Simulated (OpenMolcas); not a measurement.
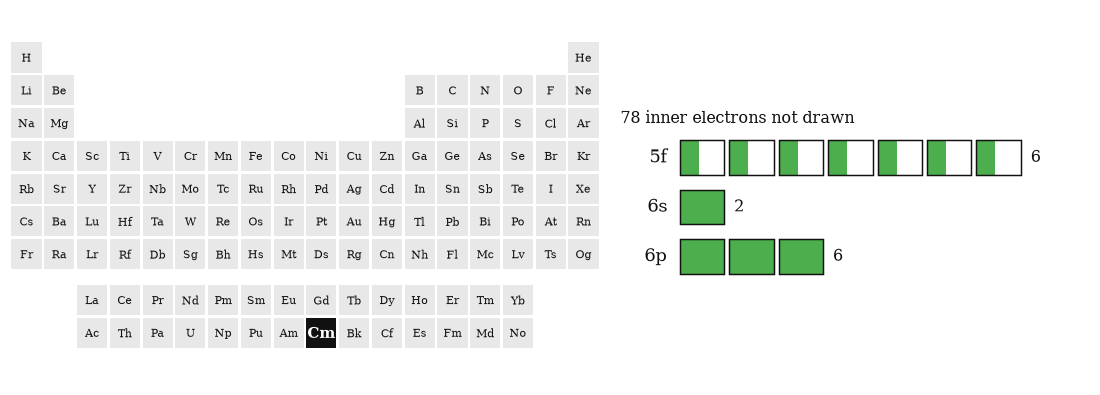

Left, the place of curium in the periodic table; right, the outer shells of the leading configuration of the lowest level: a box for each of the 2l + 1 orbitals, shaded by the share of the shell that is filled, with the electron count at the right.

Run report: Cm⁴⁺ complex, multiconfigurational calculation (part 1 of 2)

System: Cm⁴⁺ with 6 ligands (Cl; trigonal prism, 2.61 Å), neutralised by 6 outer point charges of +0.33 e, whose field is part of the energies.
Method: state-averaged CASSCF, active space 6 electrons in the shell 5f, basis ANO-RCC-VTZP on the metal and ANO-RCC-VDZP on the ligands, DKH2 scalar Hamiltonian, spin-orbit coupling by RASSI with atomic mean-field integrals (OpenMolcas).

## Input
```
&GATEWAY
Coord
7

Cm 0.0 0.0 0.0
Cl 1.987349 0.000000 1.691905
Cl -0.993675 1.721095 1.691905
Cl -0.993675 -1.721095 1.691905
Cl 1.987349 0.000000 -1.691905
Cl -0.993675 1.721095 -1.691905
Cl -0.993675 -1.721095 -1.691905
Basis=Cm.ANO-RCC-VTZP,Cl.ANO-RCC-VDZP
Group=NoSym
NoMove
AngMom=0.0 0.0 0.0
AMFI
RICD
XField
6 Angstrom 0
3.967084 0.000000 3.377328 0.333333
-1.983543 3.435596 3.377328 0.333333
-1.983543 -3.435596 3.377328 0.333333
3.967084 0.000000 -3.377328 0.333333
-1.983543 3.435596 -3.377328 0.333333
-1.983543 -3.435596 -3.377328 0.333333
&SEWARD
&RASSCF
FileOrb=start.orb
Symmetry=1
Spin=7
nActEl=6 0 0
Inactive=97
Ras2=7
CIRoot=7 7 1
SDav=7
CIMx=300
Iter=150 100
PrWF=0.3
OrbListing=Nothing
MaxOrb=0
LevShft=1.0
>>> COPY $Project.JobIph JOB001
&RASSCF
FileOrb=start.orb
Symmetry=1
Spin=5
nActEl=6 0 0
Inactive=97
Ras2=7
CIRoot=140 140 1
SDav=140
CIMx=300
Iter=150 100
PrWF=0.3
OrbListing=Nothing
MaxOrb=0
CIOnly
LevShft=1.0
>>> COPY $Project.JobIph JOB002
&RASSCF
FileOrb=start.orb
Symmetry=1
Spin=3
nActEl=6 0 0
Inactive=97
Ras2=7
CIRoot=162 162 1
SDav=588
CIMx=300
Iter=150 100
PrWF=0.3
OrbListing=Nothing
MaxOrb=0
CIOnly
LevShft=1.0
>>> COPY $Project.JobIph JOB003
&RASSCF
FileOrb=start.orb
Symmetry=1
Spin=1
nActEl=6 0 0
Inactive=97
Ras2=7
CIRoot=162 162 1
SDav=490
CIMx=300
Iter=150 100
PrWF=0.3
OrbListing=Nothing
MaxOrb=0
CIOnly
LevShft=1.0
>>> COPY $Project.JobIph JOB004
&RASSI
NrOfJobIphs=3 7 87 76
1 2 3 4 5 6 7
1 2 3 4 5 6 7 8 9 10 11 12 13 14 15 16 17 18 19 20 21 22 23 24 25 26 27
28 29 30 31 32 33 34 35 36 37 38 39 40 41 42 43 44 45 46 47 48 49 50 51
52 53 54 55 56 57 58 59 60 61 62 63 64 65 66 67 68 69 70 71 72 73 74 75
76 77 78 79 80 81 82 83 84 85 86 87
1 2 3 4 5 6 7 8 9 10 11 12 13 14 15 16 17 18 19 20 21 22 23 24 25 26 27
28 29 30 31 32 33 34 35 36 37 38 39 40 41 42 43 44 45 46 47 48 49 50 51
52 53 54 55 56 57 58 59 60 61 62 63 64 65 66 67 68 69 70 71 72 73 74 75
76
IphNames
JOB001
JOB002
JOB003
EJob
SpinOrbit
DIPRint=1.0
SOCoupling=1000.0
Subsets=2
Property=9
'ANGMOM' 1 'ANGMOM' 2 'ANGMOM' 3 'MLTPL  1' 1 'MLTPL  1' 2 'MLTPL  1' 3
'AMFI' 1 'AMFI' 2 'AMFI' 3
SOProperty=3
'ANGMOM' 1 'ANGMOM' 2 'ANGMOM' 3
```

The file start.orb holds starting orbitals from an earlier step. A driver script formed the levels outside the program, from RASSI's spin-orbit matrix and the active-space energies, averaged over the components of each term or state.

Launched with:
```bash
OMP_NUM_THREADS=1 MOLCAS_MEM=2457 MOLCAS_PROJECT=a pymolcas a.inp > a.log  # once for each step of the input, in one work folder
```

## The program's output (extracts)
```
--- SEWARD ---
Basis set label: CM.ANO-RCC...9S8P6D4F2G1H.

      Electronic valence basis set:
      ------------------
      Associated Effective Charge  96.000000 au
      Associated Actual Charge     96.000000 au
      Nuclear Model: Point charge

      Shell  nPrim  nBasis  Cartesian Spherical Contaminant
         s      26       9        X
         p      23       8        X
         d      17       6                 X
         f      13       4                 X
         g       5       2                 X
         h       3       1                 X
                  Relativistic Douglas-Kroll-Hess integrals:
                    - DKH order of Hamiltonian: 2
                    - DKH order of Properties : 0
                  Atomic mean-field integrals
--- RASSCF ---
Wave function specifications:
      -----------------------------

      Number of closed shell electrons         194
      Number of electrons in active shells       6
      Max number of holes in RAS1 space          0
      Max nr of electrons in RAS3 space          0
      Number of inactive orbitals               97
      Number of active orbitals                  7
      Number of secondary orbitals             124
      Spin quantum number                      3.0
      State symmetry                             1
Orbital specifications:
      -----------------------

      Symmetry species                           1
                                                 a
      Frozen orbitals                            0
      Inactive orbitals                         97
      Active orbitals                            7
      RAS1 orbitals                              0
      RAS2 orbitals                              7
      RAS3 orbitals                              0
      Secondary orbitals                       124
      Deleted orbitals                           0
      Number of basis functions                228
      Number of CSFs                             7
      Number of root(s) required                 7
      Iter CI   SX   CI       RASSCF       Energy    max ROT     max BLB   max BLB  Level Ln srch  Step   QN
          iter iter root      energy       change     param      element    value   shift minimum  type update
 Nr of preliminary CI iterations:   1
      Total energies have been shifted. Add               -33000.00 au
        1   1   11    0  -956.71502280    0.00E+00  -5.29E-02   40 146 1  3.22E-01*  1.44   0.00    SX    NO
        2   1   12    0  -957.29201225   -5.77E-01*  2.88E-02   48 117 1  1.02E-01*  1.07   0.00    SX    NO
        3   1   12    0  -957.49280015   -2.01E-01*  1.91E-02   48 117 1  6.30E-02*  0.96   0.00    SX    NO
        4   1   12    0  -957.55181547   -5.90E-02*  1.09E-02   48 117 1  3.44E-02*  0.88   0.00    SX    NO
        5   1   12    0  -957.57057767   -1.88E-02*  1.10E-02   48 117 1  1.93E-02*  0.85   2.16    LS   YES
        6   1   12    0  -957.57828079   -7.70E-03* -4.51E-03   38 153 1 -1.68E-02*  0.82   1.16    QN   YES
        7   1   11    0  -957.58064604   -2.37E-03* -3.58E-03   41 147 1 -5.32E-03*  0.82   1.39    QN   YES
        8   1   10    0  -957.58130760   -6.62E-04* -9.88E-04   43 165 1 -2.59E-03*  0.82   1.11    QN   YES
        9   1   10    0  -957.58140764   -1.00E-04* -8.53E-04   38 153 1  1.20E-03*  0.82   1.50    QN   YES
       10   1    9    0  -957.58144027   -3.26E-05* -3.44E-04   48 118 1  5.05E-04*  0.82   1.23    QN   YES
       11   1    8    0  -957.58144523   -4.96E-06* -2.42E-04   48 118 1  2.59E-04*  0.82   1.52    QN   YES
       12   1    8    0  -957.58144684   -1.61E-06* -8.14E-05   42 173 1  1.00E-04*  0.82   1.33    QN   YES
       13   1    7    0  -957.58144711   -2.65E-07* -3.74E-05   40 171 1  5.07E-05   0.82   1.46    LS   YES
       14   1    7    0  -957.58144713   -1.97E-08* -1.22E-05   91 220 1 -4.03E-05   0.82   0.79    QN   YES
       15   1    6    0  -957.58144717   -3.94E-08*  1.16E-05   91 220 1 -1.83E-05   0.82   1.65    QN   YES
       16   1    5    0  -957.58144717   -7.29E-09   1.75E-05   40 171 1 -8.72E-06   0.82   2.50    LS   YES
      Convergence after 16 iterations
       17   1    5    0  -957.58144715    1.99E-08*  1.75E-05   91 220 1  2.74E-05   0.82   2.50    LS   YES
      Natural orbitals and occupation numbers for root  1
      sym 1:   0.000000   1.000000   1.000000   1.000000   1.000000   1.000000   1.000000
      Natural orbitals and occupation numbers for root  2
      sym 1:   1.000000   1.000000   1.000000   1.000000   1.000000  -0.000000   1.000000
      Natural orbitals and occupation numbers for root  3
      sym 1:   1.000000   1.000000   1.000000   1.000000   0.000000   1.000000   1.000000
::    RASSCF root number  1 Total energy: -33957.58439754
::    RASSCF root number  2 Total energy: -33957.58439753
::    RASSCF root number  3 Total energy: -33957.58296942
::    RASSCF root number  4 Total energy: -33957.58296941
::    RASSCF root number  5 Total energy: -33957.58255426
::    RASSCF root number  6 Total energy: -33957.57665137
::    RASSCF root number  7 Total energy: -33957.57619061
--- RASSCF ---
Wave function specifications:
      -----------------------------

      Number of closed shell electrons         194
      Number of electrons in active shells       6
      Max number of holes in RAS1 space          0
      Max nr of electrons in RAS3 space          0
      Number of inactive orbitals               97
      Number of active orbitals                  7
      Number of secondary orbitals             124
      Spin quantum number                      2.0
      State symmetry                             1
Orbital specifications:
      -----------------------

      Symmetry species                           1
                                                 a
      Frozen orbitals                            0
      Inactive orbitals                         97
      Active orbitals                            7
      RAS1 orbitals                              0
      RAS2 orbitals                              7
      RAS3 orbitals                              0
      Secondary orbitals                       124
      Deleted orbitals                           0
      Number of basis functions                228
      Number of CSFs                           140
      Number of root(s) required               140
      Iter CI   SX   CI       RASSCF       Energy    max ROT     max BLB   max BLB  Level Ln srch  Step   QN
          iter iter root      energy       change     param      element    value   shift minimum  type update
 Nr of preliminary CI iterations:   1
        1   1    0    0-33957.40985524    0.00E+00   0.00E+00  104 125 1 -1.27E-02*  0.00   0.00    SX    NO
      Natural orbitals and occupation numbers for root  1
      sym 1:   0.958882   0.794926   0.849312   0.787624   0.849312   0.794926   0.965019
      Natural orbitals and occupation numbers for root  2
      sym 1:   0.757397   0.784275   0.918029   0.942971   0.923932   0.829822   0.843574
      Natural orbitals and occupation numbers for root  3
      sym 1:   0.784322   0.919450   0.829832   0.942967   0.922626   0.757390   0.843412
::    RASSCF root number  1 Total energy: -33957.49457955
::    RASSCF root number  2 Total energy: -33957.49288373
::    RASSCF root number  3 Total energy: -33957.49288373
::    RASSCF root number  4 Total energy: -33957.49239100
::    RASSCF root number  5 Total energy: -33957.49239099
::    RASSCF root number  6 Total energy: -33957.48613579
::    RASSCF root number  7 Total energy: -33957.48613579
::    RASSCF root number  8 Total energy: -33957.48451881
::    RASSCF root number  9 Total energy: -33957.48425616
::    RASSCF root number 10 Total energy: -33957.48425616
::    RASSCF root number 11 Total energy: -33957.48344620
::    RASSCF root number 12 Total energy: -33957.48344620
::    RASSCF root number 13 Total energy: -33957.48223116
::    RASSCF root number 14 Total energy: -33957.48216469
::    RASSCF root number 15 Total energy: -33957.48164343
::    RASSCF root number 16 Total energy: -33957.48164343
::    RASSCF root number 17 Total energy: -33957.48093700
::    RASSCF root number 18 Total energy: -33957.48093700
::    RASSCF root number 19 Total energy: -33957.48002339
::    RASSCF root number 20 Total energy: -33957.48001014
::    RASSCF root number 21 Total energy: -33957.48001014
::    RASSCF root number 22 Total energy: -33957.47999875
::    RASSCF root number 23 Total energy: -33957.47866623
::    RASSCF root number 24 Total energy: -33957.47852823
::    RASSCF root number 25 Total energy: -33957.47825949
::    RASSCF root number 26 Total energy: -33957.47825949
::    RASSCF root number 27 Total energy: -33957.47718529
::    RASSCF root number 28 Total energy: -33957.47718529
::    RASSCF root number 29 Total energy: -33957.47641734
::    RASSCF root number 30 Total energy: -33957.47482618
--- RASSCF ---
Wave function specifications:
      -----------------------------

      Number of closed shell electrons         194
      Number of electrons in active shells       6
      Max number of holes in RAS1 space          0
      Max nr of electrons in RAS3 space          0
      Number of inactive orbitals               97
      Number of active orbitals                  7
      Number of secondary orbitals             124
      Spin quantum number                      1.0
      State symmetry                             1
Orbital specifications:
      -----------------------

      Symmetry species                           1
                                                 a
      Frozen orbitals                            0
      Inactive orbitals                         97
      Active orbitals                            7
      RAS1 orbitals                              0
      RAS2 orbitals                              7
      RAS3 orbitals                              0
      Secondary orbitals                       124
      Deleted orbitals                           0
      Number of basis functions                228
      Number of CSFs                           588
      Number of root(s) required               162
      Iter CI   SX   CI       RASSCF       Energy    max ROT     max BLB   max BLB  Level Ln srch  Step   QN
          iter iter root      energy       change     param      element    value   shift minimum  type update
 Nr of preliminary CI iterations:   1
        1   1    0    0-33957.40086558    0.00E+00   0.00E+00  104 125 1 -1.65E-02*  0.00   0.00    SX    NO
      Natural orbitals and occupation numbers for root  1
      sym 1:   0.696604   0.950917   0.850549   0.889658   0.889658   0.696605   1.026009
      Natural orbitals and occupation numbers for root  2
      sym 1:   0.696577   0.955388   0.850562   0.889637   0.889636   0.696577   1.021623
      Natural orbitals and occupation numbers for root  3
      sym 1:   0.706344   0.919119   0.871898   0.907019   0.872379   0.711420   1.011821
::    RASSCF root number  1 Total energy: -33957.41963885
::    RASSCF root number  2 Total energy: -33957.41963786
::    RASSCF root number  3 Total energy: -33957.41939040
::    RASSCF root number  4 Total energy: -33957.41939040
::    RASSCF root number  5 Total energy: -33957.41920407
::    RASSCF root number  6 Total energy: -33957.41909621
::    RASSCF root number  7 Total energy: -33957.41909621
::    RASSCF root number  8 Total energy: -33957.41892587
::    RASSCF root number  9 Total energy: -33957.41892587
::    RASSCF root number 10 Total energy: -33957.41887912
::    RASSCF root number 11 Total energy: -33957.41887912
::    RASSCF root number 12 Total energy: -33957.41819721
::    RASSCF root number 13 Total energy: -33957.41816860
::    RASSCF root number 14 Total energy: -33957.41789035
::    RASSCF root number 15 Total energy: -33957.41789035
::    RASSCF root number 16 Total energy: -33957.41745305
::    RASSCF root number 17 Total energy: -33957.41745305
::    RASSCF root number 18 Total energy: -33957.41695461
::    RASSCF root number 19 Total energy: -33957.41672384
::    RASSCF root number 20 Total energy: -33957.41672384
::    RASSCF root number 21 Total energy: -33957.41672179
::    RASSCF root number 22 Total energy: -33957.41672179
::    RASSCF root number 23 Total energy: -33957.41623181
::    RASSCF root number 24 Total energy: -33957.41621526
::    RASSCF root number 25 Total energy: -33957.41621526
::    RASSCF root number 26 Total energy: -33957.41603740
::    RASSCF root number 27 Total energy: -33957.41533732
::    RASSCF root number 28 Total energy: -33957.41533565
::    RASSCF root number 29 Total energy: -33957.41380004
::    RASSCF root number 30 Total energy: -33957.41369048
--- RASSCF ---
Wave function specifications:
      -----------------------------

      Number of closed shell electrons         194
      Number of electrons in active shells       6
      Max number of holes in RAS1 space          0
      Max nr of electrons in RAS3 space          0
      Number of inactive orbitals               97
      Number of active orbitals                  7
      Number of secondary orbitals             124
      Spin quantum number                      0.0
      State symmetry                             1
Orbital specifications:
      -----------------------

      Symmetry species                           1
                                                 a
      Frozen orbitals                            0
      Inactive orbitals                         97
      Active orbitals                            7
      RAS1 orbitals                              0
      RAS2 orbitals                              7
      RAS3 orbitals                              0
      Secondary orbitals                       124
      Deleted orbitals                           0
      Number of basis functions                228
      Number of CSFs                           490
      Number of root(s) required               162
      Iter CI   SX   CI       RASSCF       Energy    max ROT     max BLB   max BLB  Level Ln srch  Step   QN
          iter iter root      energy       change     param      element    value   shift minimum  type update
 Nr of preliminary CI iterations:   1
        1   1    0    0-33957.35978273    0.00E+00   0.00E+00  104 125 1 -1.85E-02*  0.00   0.00    SX    NO
      Natural orbitals and occupation numbers for root  1
      sym 1:   0.747398   0.953945   0.675164   1.166693   0.675154   0.747399   1.034247
      Natural orbitals and occupation numbers for root  2
      sym 1:   0.747323   0.958060   0.675145   1.166679   0.675134   0.747325   1.030335
      Natural orbitals and occupation numbers for root  3
      sym 1:   0.872318   0.971737   0.537795   1.193783   0.524168   0.872909   1.027290
::    RASSCF root number  1 Total energy: -33957.38671441
::    RASSCF root number  2 Total energy: -33957.38671351
::    RASSCF root number  3 Total energy: -33957.38668928
::    RASSCF root number  4 Total energy: -33957.38668928
::    RASSCF root number  5 Total energy: -33957.38665126
::    RASSCF root number  6 Total energy: -33957.38665126
::    RASSCF root number  7 Total energy: -33957.38650570
::    RASSCF root number  8 Total energy: -33957.38650570
::    RASSCF root number  9 Total energy: -33957.38641531
::    RASSCF root number 10 Total energy: -33957.38641531
::    RASSCF root number 11 Total energy: -33957.38632474
::    RASSCF root number 12 Total energy: -33957.38632347
::    RASSCF root number 13 Total energy: -33957.38598259
::    RASSCF root number 14 Total energy: -33957.38589984
::    RASSCF root number 15 Total energy: -33957.38587388
::    RASSCF root number 16 Total energy: -33957.38514009
::    RASSCF root number 17 Total energy: -33957.38514009
::    RASSCF root number 18 Total energy: -33957.38426175
::    RASSCF root number 19 Total energy: -33957.38426175
::    RASSCF root number 20 Total energy: -33957.38349695
::    RASSCF root number 21 Total energy: -33957.38326364
::    RASSCF root number 22 Total energy: -33957.38264267
::    RASSCF root number 23 Total energy: -33957.38264267
::    RASSCF root number 24 Total energy: -33957.38218112
::    RASSCF root number 25 Total energy: -33957.38218112
::    RASSCF root number 26 Total energy: -33957.38203225
::    RASSCF root number 27 Total energy: -33957.38071437
::    RASSCF root number 28 Total energy: -33957.38071437
::    RASSCF root number 29 Total energy: -33957.38053668
::    RASSCF root number 30 Total energy: -33957.38053668
```

(Continued in part 2.) Outcome of the run: converged.

The OpenMolcas run behind this (7 atoms in its input) took 8.6 min on one thread of Arm Neoverse V1. The host was shared, so the time is rough.
